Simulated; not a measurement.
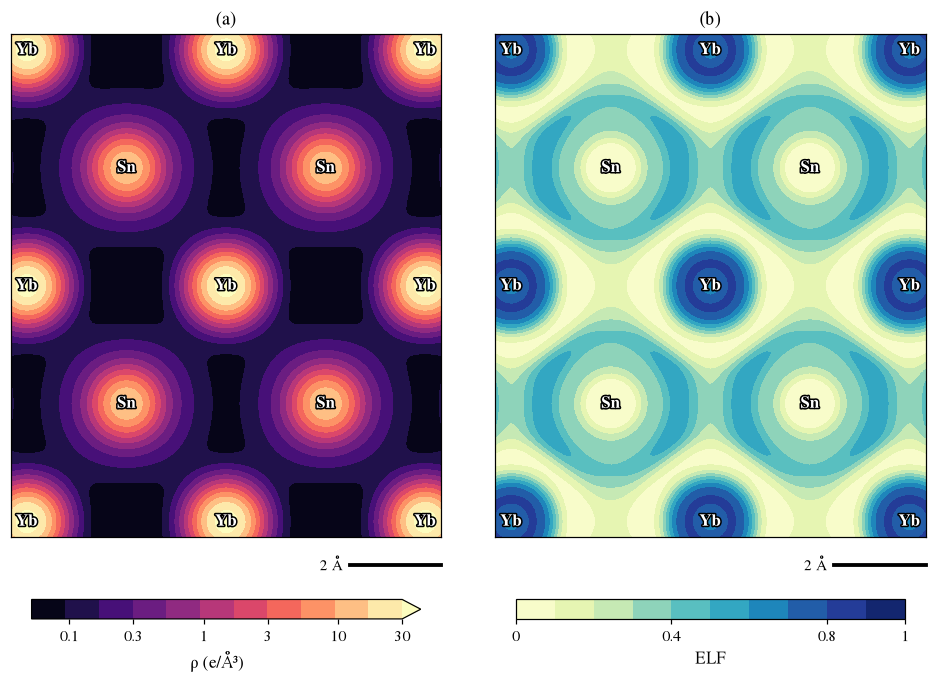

*YbSn. (a) valence charge density (pseudo); (b) electron localisation function on the (110) plane of the conventional cell.*

Space group P4/mmm; a generated structure, not necessarily the stable one; built by placing these elements on a known structure type; computed pressure about −2 GPa in this cell; computed without spin polarisation; no Hubbard U on the f states and no spin–orbit coupling.

Theory: DFT PBE, scalar-relativistic, plane waves, PAW.

The density is the valence pseudo-density of a PAW calculation; it isn't the true density close to the nuclei.

```
CELL_PARAMETERS angstrom
3.64850 0.00000 0.00000
0.00000 3.64850 0.00000
0.00000 0.00000 4.35760
ATOMIC_POSITIONS crystal
Yb 0.00000 0.00000 0.00000
Sn 0.50000 0.50000 0.50000
```

### What do the fields say about this system?

The plane passes through Yb and Sn nuclei.
Yb–Sn (3.38 Å): ρ at the midpoint is about 0.13 e/Å³; the ELF peaks at about 0.50 in the valence shell of Sn, 1.4 Å from its nucleus, and drops to about 0.10 between the two atoms; no localised pair shows between them.
Between the atoms the lowest density in this plane is 0.05 e/Å³.
The features right at Yb lie inside the PAW spheres, where the map follows smoothed inner orbitals and isn't to be read closely.

A run of the PBE single point behind this (2 atoms in its input) needed 9.9 s on 2 threads of Arm Neoverse V2, with a peak memory of 0.51 GiB. The command was `dft run input.yaml --threads 2 --pin off --max-ram 5120MiB --backend cpu --events-out ev --progress --plain --runs-dir out`. The host was shared, so the time is rough. The program was a development build.
